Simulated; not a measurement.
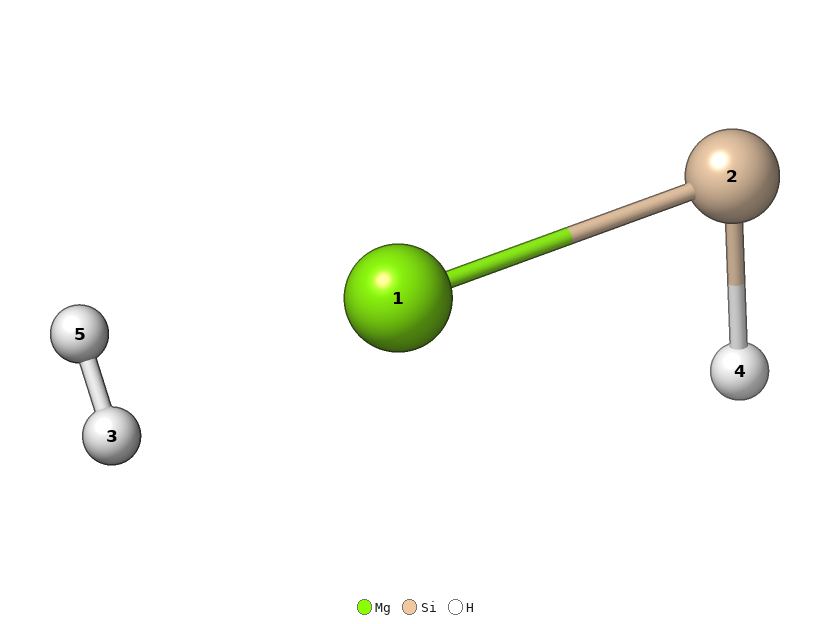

Numbered structure. Charge +1, singlet. Computed geometry: PBE0-D4/def2-TZVP optimisation. No frequency run is at hand to confirm it as a minimum.

List the bonds and their lengths.

| bond | length (Å) |
| --- | --- |
| Mg1–Si2 | 2.683 |
| Si2–H4 | 1.529 |
| H3–H5 | 0.756 |

Timing: the PBE0-D4/def2-TZVP run behind this (5 atoms in its input) took 4.4 s on 2 threads of Arm Neoverse V1. The host was shared, so the time is rough. The program was a development build.
